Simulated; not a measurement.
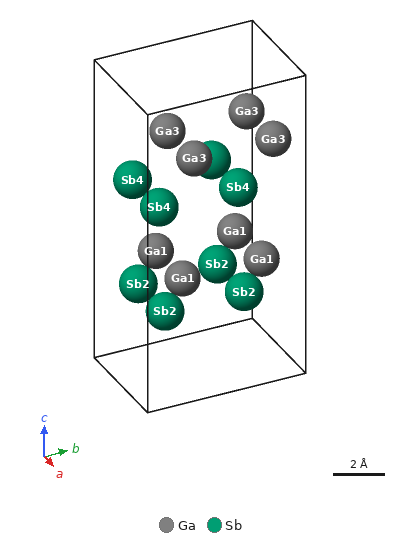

Figure 1. The input geometry (spheres-only view of the 2 × 2 repeat of the cell, with the vacuum cut short, seen slightly off an axis; atoms are numbered from 1 in the order of the input). An atom can appear more than once, as a periodic image.

## Single-point calculation of GaSb

System: GaSb (slab, 4 atoms in the cell).
Method: DFT PBE+D3(BJ), scalar-relativistic, plane waves, PAW, PAW set soft_1, no spin polarisation.

Figures and captions count atoms from 1; the log counts them from 0 in places.

Log:
```
Engine: dft, aarch64-unknown-linux-gnu
Pseudopotentials: kind: paw
Pseudopotential: Ga, paw, valence charge 13, recommended cutoff 420 eV (normal), [file]
Pseudopotential: Sb, paw, valence charge 15, recommended cutoff 420 eV (normal), [file]
Functional definition: PBE
  parameter kappa = 0.804
  parameter beta = 0.06672455060314922
  exchange = pbe_x(kappa = kappa, mu = beta*pi^2/3)
  correlation = pbe_c(beta = beta)
Crystal: 4 atoms, lattice volume = 309.771 Å³
Basis set: ecut = 420 eV, 6069 PW (Γ), exchange–correlation on 60×60×256 points (8 copies of the dense FFT grid, shifted against one another)
Bands: 34, of which v1, the nominal top of the filled ones, is band 28 counted from 1 (27 counted from 0)
Symmetry: 2 space group operations
Space group: Cm (ITA 8), of the structure as read, at distance tolerance 6.8e-5 Å
k-points: 13 of 36 (time reversal used)
Non-local potential: Ga, projectors of the file, l = 0: 2, l = 1: 2, l = 2: 3, l = 3: 1
Non-local potential: Sb, projectors of the file, l = 0: 2, l = 1: 2, l = 2: 2, l = 3: 1
PAW form: soft (Blöchl's): semilocal exchange-correlation on the pseudo side does not see the compensation charge
PAW one-centre angular grid: Ga, 590 points (default); XC on 64 Gauss nodes
PAW one-centre angular grid: Sb, 590 points (default); XC on 64 Gauss nodes
Initial density: superposition of atomic densities (neutral atoms: chi_scale 0, normalization atom)
Initial wavefunctions: pseudopotential atomic-orbital guess
Functional: x = pbe(κ = 0.804, μ = 0.2195149727645171), c = pbe(β = 0.06672455060314922)
iter 1 solved again at ethr=1.99e-3 eV; its pass at ethr=3.10e-3 eV (dr2=1.11e0 eV) is discarded
SCF iter   1: F=—  HF=-20535.285463 eV  |F-HF|=—  |Δ(HF+E_count)|=         —  Δρ=1.68e-2  dr2=1.12e0  ethr=1.99e-3  p=0.000 e·Å  D=3.48e-7 V/Å  ΔV_dip=-0.00 eV  dr2_dipole=7.86e-2  V_vac-E_F(+/−)=5.34/5.34 eV  ⟨swp⟩=1.0  Hψ=2475  notcnv=0
efield: sawtooth ramp at fractional position 0.8549 (placed from the atoms, in the widest stretch of the axis that holds none; the zero of the levels goes with the place), width 0.0400; the density the first Hamiltonian is built on has a dipole p = 0.000 e·Å; the dipole correction subtracts the counter field D = 3.48e-7 V/Å, which shifts the + side's vacuum level by -0.00 eV against the − side's; the planar-averaged density in the ramp window peaks in size at 3.3e-6 e/Å³
preconditioner: auto → Resta (q_TF=auto, 2.052 Å⁻¹)  ε∞=1.9  [insulator: Δε(μ)=0.542 eV  Ē_g=13.037 eV  σ=0.050 eV  W_gap=1.00  n_scr=54 (ndim 8)  ℏωp=12.7 eV  f_vac=0.525  D(μ)=0.00/eV (n_scr^D=0)  ε∞_Penn≈1.9  vacuum switching on, ρ_ref=1.2e-2 e/Å³]
SCF iter   2: F=—  HF=-20535.135418 eV  |F-HF|=—  |Δ(HF+E_count)|=   1.50e-1  Δρ=9.09e-3  dr2=5.29e-1  ethr=1.99e-3  p=0.149 e·Å  D=8.72e-2 V/Å  ΔV_dip=-1.65 eV  dr2_dipole=1.92e-1  V_vac-E_F(+/−)=3.97/5.62 eV  ⟨swp⟩=4.0  Hψ=1104  notcnv=0  defer=16
preconditioner: auto → LDOS  [insulator: Δε(μ)=0.169 eV  Ē_g=13.296 eV  σ=0.050 eV  W_gap=0.50  n_scr=54 (ndim 8)  ℏωp=12.7 eV  f_vac=0.530  D(μ)=1.29/eV (n_scr^D=4)  ε∞_Penn≈1.9  β→1.0]
SCF iter   3: F=—  HF=-20535.075585 eV  |F-HF|=—  |Δ(HF+E_count)|=   5.98e-2  Δρ=3.00e-3  dr2=4.97e-2  ethr=9.45e-4  p=0.085 e·Å  D=4.96e-2 V/Å  ΔV_dip=-0.94 eV  dr2_dipole=4.51e-5  V_vac-E_F(+/−)=4.05/4.98 eV  ⟨swp⟩=3.1  Hψ=745  notcnv=0  defer=23
SCF iter   4: F=—  HF=-20535.085370 eV  |F-HF|=—  |Δ(HF+E_count)|=   9.79e-3  Δρ=2.28e-3  dr2=8.26e-2  ethr=8.88e-5  p=0.074 e·Å  D=4.33e-2 V/Å  ΔV_dip=-0.82 eV  dr2_dipole=6.81e-5  V_vac-E_F(+/−)=3.88/4.70 eV  ⟨swp⟩=3.2  Hψ=969  notcnv=0  defer=24
SCF iter   5: F=—  HF=-20535.071776 eV  |F-HF|=—  |Δ(HF+E_count)|=   1.36e-2  Δρ=9.60e-4  dr2=4.28e-3  ethr=8.88e-5  p=0.075 e·Å  D=4.40e-2 V/Å  ΔV_dip=-0.83 eV  dr2_dipole=3.78e-4  V_vac-E_F(+/−)=3.99/4.82 eV  ⟨swp⟩=3.3  Hψ=676  notcnv=0  defer=24
SCF iter   6: F=—  HF=-20535.070373 eV  |F-HF|=—  |Δ(HF+E_count)|=   1.40e-3  Δρ=1.70e-4  dr2=2.76e-4  ethr=7.65e-6  p=0.076 e·Å  D=4.42e-2 V/Å  ΔV_dip=-0.84 eV  dr2_dipole=7.24e-5  V_vac-E_F(+/−)=3.96/4.79 eV  ⟨swp⟩=2.0  Hψ=795  notcnv=0  defer=24
SCF iter   7: F=—  HF=-20535.070316 eV  |F-HF|=—  |Δ(HF+E_count)|=   5.68e-5  Δρ=6.56e-5  dr2=4.49e-5  ethr=4.92e-7  p=0.075 e·Å  D=4.39e-2 V/Å  ΔV_dip=-0.83 eV  dr2_dipole=1.94e-5  V_vac-E_F(+/−)=3.95/4.78 eV  ⟨swp⟩=2.0  Hψ=752  notcnv=0  defer=24
SCF iter   8: F=—  HF=-20535.070379 eV  |F-HF|=—  |Δ(HF+E_count)|=   6.33e-5  Δρ=2.49e-5  dr2=1.04e-5  ethr=8.01e-8  p=0.075 e·Å  D=4.36e-2 V/Å  ΔV_dip=-0.82 eV  dr2_dipole=5.72e-6  V_vac-E_F(+/−)=3.95/4.78 eV  ⟨swp⟩=2.0  Hψ=663  notcnv=0  defer=24
SCF iter   9: F=—  HF=-20535.070377 eV  |F-HF|=—  |Δ(HF+E_count)|=   2.20e-6  Δρ=6.58e-6  dr2=5.87e-7  ethr=1.86e-8  p=0.074 e·Å  D=4.33e-2 V/Å  ΔV_dip=-0.82 eV  dr2_dipole=2.08e-7  V_vac-E_F(+/−)=3.96/4.78 eV  ⟨swp⟩=2.0  Hψ=470  notcnv=0  defer=24
SCF iter  10: F=-20535.070377 eV  HF=-20535.070377 eV  |F-HF|=5.52e-9  |Δ(HF+E_count)|=   1.11e-7  Δρ=2.04e-6  dr2=1.28e-8  ethr=1.79e-10  p=0.074 e·Å  D=4.32e-2 V/Å  ΔV_dip=-0.82 eV  dr2_dipole=7.58e-10  V_vac-E_F(+/−)=3.96/4.77 eV  ⟨swp⟩=17.8  Hψ=3807  notcnv=0
SCF 1 converged in 10 iterations: F = -20535.070377 eV  dr2 = 1.28e-8
  greatest PAW one-centre occupation: 0.995 electrons in one spin orbital (limit 2), on the Sb atom at site 3 (counted from 0), in its partial waves of l = 2
```

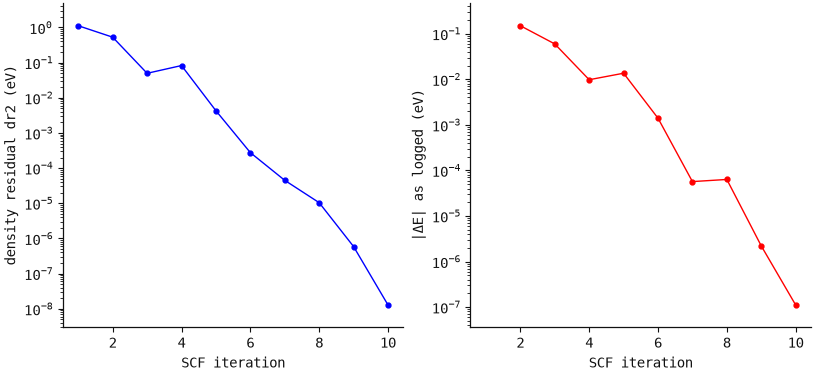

Figure 2. Convergence of the self-consistent field: density residual dr2 and size of the energy change against the SCF iteration. The residual falls almost steadily, with no more than small rises.

```
WARN: The output density's exchange-correlation potential varies sharply where the density is thin. Do not read a vacuum level from v_tot or v_xc, or from such a field of the output density. On a cell that repeats whose density bears no net charge and no dipole along the vacuum's axis use v_es (v_loc + v_h of the components); under efield.dipole_correction with no amplitude use v_es + v_field, which holds any external_charges[].barrier, or the levels of the report's work_function block, which leave it out; under a non-zero efield.amplitude the vacuum is tilted and has no level; on a cell that repeats and bears such a dipole with no correction it is tilted too, and efield.dipole_correction with no amplitude gives each side of its ramp a level where efield: is served; in a cell that repeats whose density bears a net charge (total_charge, or a fill off its count) it is curved and has none; of a slab under crystal.periodic whose density bears no net charge use v_es, which has a level on each side, short of where the two are joined; of another it falls or rises all the way out and has none; of a slab beside external_charges read slab_vacuum_level instead, which it has where they leave it neutral. The grid or the basis barely resolves most such structure, and the values can differ between equally converged runs; as a rule a tighter scf.convergence.dr2_threshold does not remove it. Where the density itself ripples (under the LDA too) a higher basis.ecutwfc lessens it. The files hold the spikes' plane waves up to the density's cutoff. Files: v_tot_of_output_density and the like, and their columns of v_z.tsv (output.write_potential); v_xc_of_output_density and the like, and their columns of v_comp_z.tsv (output.write_potential_components). Measured: with its Gaussian average of σ = 0.25 Å subtracted twice, the exchange-correlation potential is over 0.1 eV at 8 of the grid points where the equally averaged density (valence and model cores) is under 1e-3 e/Å³, and 0.124 eV at the most among them, at an averaged density of 3.3e-8 e/Å³. See output.write_potential in the manual, Limitations
SCF converged after 10 iterations
Free energy (F): -20535.070377 eV
Harris-Foulkes:  -20535.070377 eV  (|F-HF|=5.52e-9)
Internal energy: -20535.070377 eV  (E = F + TS)
E sigma→0 (E₀):  -20535.070377 eV
Fermi energy:    0.124936 eV
Dipole field:    D = 0.043220 V/Å  (p = 0.073988 e·Å, saw-weighted, corrected)
Work function:   Φ+ = 3.9571 eV   Φ− = 4.7744 eV
Levels:          The Fermi level and band energies are counted from a zero that moves with the ramp; work functions are not
--- Per-component energies (eV) ---
  E_band       = -937.822759
  E_kinetic    = 546.345703
  E_local      = -25799.907855  (includes V_loc(G=0)·N_el)
  E_nonlocal   = 590.236243
  E_hartree    = 12767.244828
  E_xc         = -321.233825
  E_vxc        = -288.994372  (∫ρ·V_xc dr)
  E_paw        = -13065.925925  (= ΣΔE_a)
  E_vpaw       = -1520.056952  (= ΣTr[D̂ρ^β])
  E_aug_tail   = -0.000102  (compensation charges beyond the density's cutoff)
  E_efield     = 0.001599  (sawtooth field / dipole correction)
  E_vefield    = 0.064151  (∫n·V_field dr)
  E_ewald      = 4748.938493
  E_disp       = -0.769536  (pairwise vdW)
  E_smearing   = -0.000000  (= −TS)
  E_closure    = 0.000000  (closes the sum)
  Σ components = -20535.070377   (vs F -20535.070377, Δ=0.00e0)
--- Forces (eV/Å), atoms counted from 1 ---
  atom   1  Ga     0.01574495    -0.00909035     0.11480005
  atom   2  Sb    -0.05008439     0.02891623    -0.01604222
  atom   3  Ga    -0.02332407     0.01346616     0.04226652
  atom   4  Sb     0.05766164    -0.03329096    -0.14097137
  max |Σ_I F_I| component: 5.30e-5 eV/Å
--- Band table (eV; the first three rows and the last of 13) ---
  k-point 0: bands = ["-28.6532", "-28.6521", "-28.6264", "-28.6203", "-28.6188", "-28.2950", "-28.2943", "-28.2571", "-28.2539", "-28.2526", "-15.1385", "-15.0844", "-15.0838", "-15.0245", "-15.0238", "-14.8146", "-14.7588", "-14.7585", "-14.6957", "-14.6948", "-10.5603", "-10.1795", "-3.4358", "-2.5034", "-0.6269", "-0.6093", "-0.2581", "-0.2515", "0.3347", "0.6823", "2.2619", "3.5395", "3.5801", "3.6532"]
  k-point 1: bands = ["-28.6529", "-28.6517", "-28.6258", "-28.6205", "-28.6188", "-28.2948", "-28.2937", "-28.2564", "-28.2541", "-28.2527", "-15.1340", "-15.0883", "-15.0841", "-15.0267", "-15.0195", "-14.8099", "-14.7626", "-14.7589", "-14.6980", "-14.6904", "-10.3144", "-9.9344", "-3.6520", "-3.2431", "-2.0835", "-1.3976", "-1.0563", "-0.7012", "1.6126", "1.9606", "2.3920", "3.1925", "3.8937", "4.1715"]
  k-point 2: bands = ["-28.6533", "-28.6499", "-28.6244", "-28.6211", "-28.6187", "-28.2952", "-28.2917", "-28.2553", "-28.2546", "-28.2526", "-15.1246", "-15.0966", "-15.0845", "-15.0315", "-15.0103", "-14.8002", "-14.7710", "-14.7594", "-14.7030", "-14.6812", "-9.6493", "-9.2728", "-5.3320", "-4.9741", "-1.9951", "-1.6972", "-1.3399", "-1.0628", "1.1207", "1.5627", "2.0970", "2.4874", "4.5659", "5.1524"]
  k-point 12: bands = ["-28.6544", "-28.6481", "-28.6236", "-28.6201", "-28.6200", "-28.2961", "-28.2901", "-28.2544", "-28.2538", "-28.2538", "-15.1201", "-15.1004", "-15.0853", "-15.0332", "-15.0060", "-14.7955", "-14.7755", "-14.7598", "-14.7046", "-14.6769", "-9.1152", "-8.7350", "-6.3337", "-5.9774", "-1.9618", "-1.5847", "-1.4924", "-0.5921", "0.4164", "1.1572", "1.7258", "2.2248", "4.9397", "5.7383"]
```

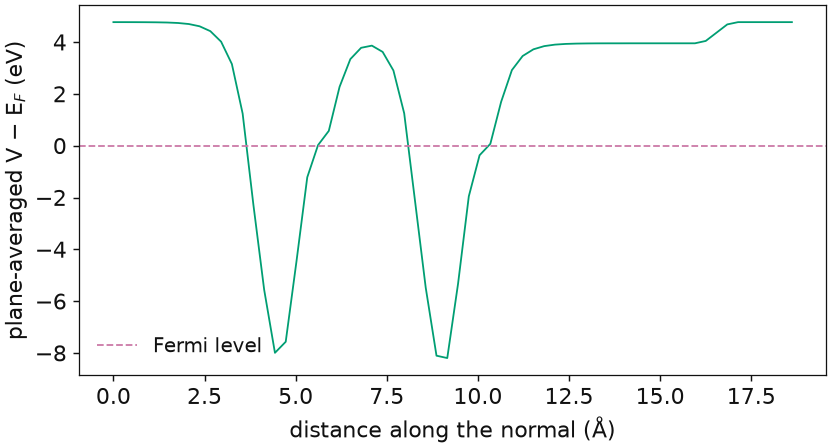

Figure 3. Plane average of the electrostatic potential energy of an electron across the cell, from the Fermi level. The vacuum level lies 3.96 eV above the Fermi level on the upper side and 4.77 eV on the lower.

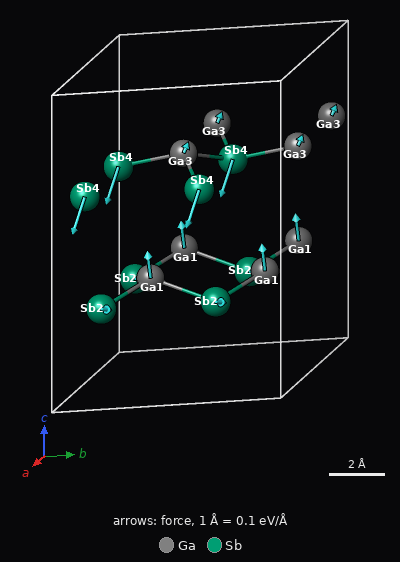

Figure 4. Forces on the atoms as teal arrows (ball-and-stick view of the 2 × 2 repeat of the cell, with the vacuum cut short, seen slightly off an axis; atoms are numbered from 1 in the order of the input). The largest act on Sb4 (0.16 eV/Å); Ga1 (0.12 eV/Å); Sb2 (0.06 eV/Å); Ga3 (0.05 eV/Å). The geometry is not a stationary point of this energy.

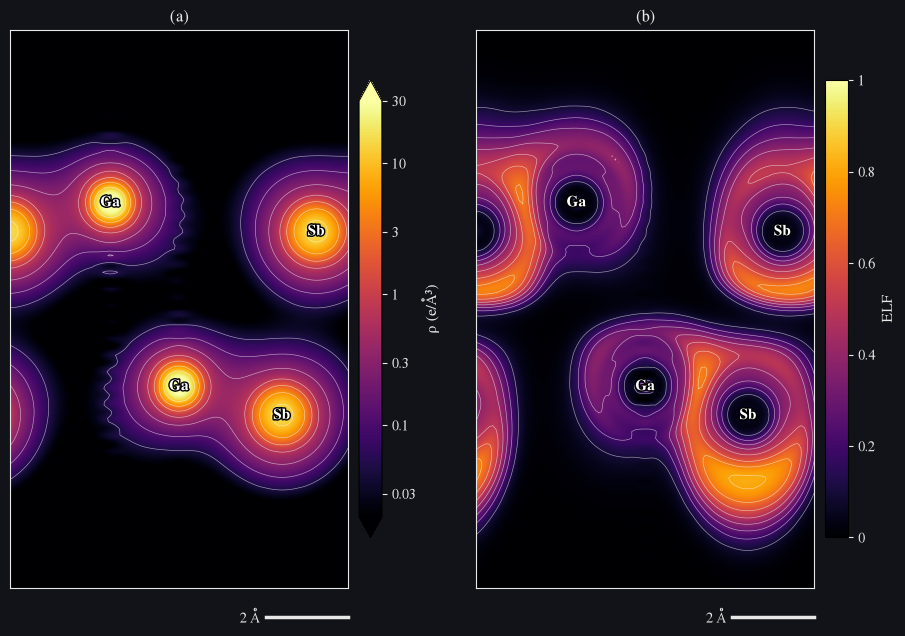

Figure 5. (a) valence charge density (pseudo); (b) electron localisation function on the (110) plane of the calculation cell, a cut from vacuum to vacuum. Atoms in the plane: Ga and Sb. Ga–Sb (2.61 Å): ρ at the midpoint is about 0.44 e/Å³; the ELF peaks at about 0.70 between the atoms. The density dies away to nearly zero in the vacuum. Core electrons are frozen (PAW), so the fields are smoothed inside the atomic spheres.

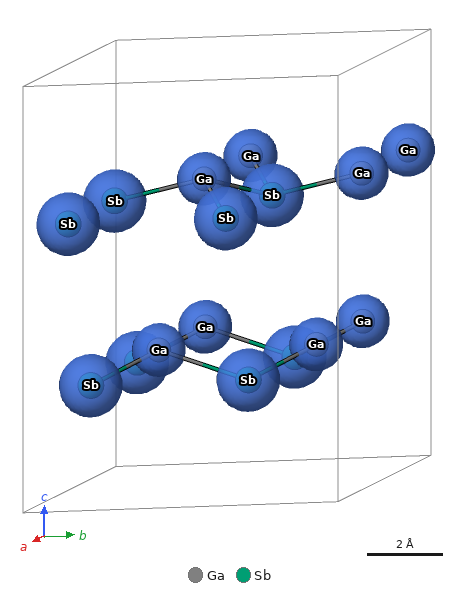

Figure 6. Isosurface of the valence electron density at 1 e/Å³ (blue), seen slightly off an axis. Sticks mark near contacts. At this value the density breaks into separate islands; it holds about 65 % of the electrons treated as valence (semicore included). It is pinched off along the Ga–Sb (2.61 Å) contacts. On the grid the lowest density along these lines, outside the cores, is 0.43 e/Å³ (Ga–Sb, 2.61 Å).

This output came from the following input.

Input file:
```yaml
crystal:
  lattice:
    - [4.3491655207, 0.0, 0.0]
    - [-2.1745827604, 3.7664878262, 0.0]
    - [0.0, 0.0, 18.9102906451]
  atoms:
    - { symbol: Ga, position: [0.3333333333, 0.6666666667, 0.2752546442] }
    - { symbol: Sb, position: [0.6666666667, 0.3333333333, 0.2379656709] }
    - { symbol: Ga, position: [1.1111111111, -0.1111111111, 0.5119059684] }
    - { symbol: Sb, position: [0.7777777778, 0.2222222222, 0.4746169951] }
basis:
  ecutwfc: 420
kpoints:
  mp_grid: { grid: [6, 6, 1] }
hamiltonian:
  xc: pbe
  pseudopotentials: { kind: paw, paw: { folder: soft_1 } }
  dispersion: d3bj
scf:
  occupations: { method: gaussian, width: 0.05 }
output:
  forces: true
  eigenvalues: true
  write_density: true
  write_potential: true
  elf: true
  volumetric_format: npy
efield:
  axis: 3
  dipole_correction: true
  ramp_width: 0.04
```

Launch command:
```bash
dft run input.yaml --threads 1 --pin off --max-ram 3072MiB --backend cpu --events-out ev --progress --plain --runs-dir out
```

Summary:

```csv
quantity,value
outcome,converged
electrons treated,56
free energy,−20535.0704 eV
"work function, top face",3.96 eV
"work function, bottom face",4.77 eV
Fermi energy,0.125 eV
gap on the k-point mesh,0.42 eV
work function (upper face),3.96 eV
largest force (length of the vector),0.156 eV/Å
hardware,"1 thread of Arm Neoverse V1, 24 GiB of memory available, shared host"
wall time,18 s
peak memory,0.47 GiB
```

Notes:

Warnings of the run: the exchange-correlation potential is rough where the density is thin.
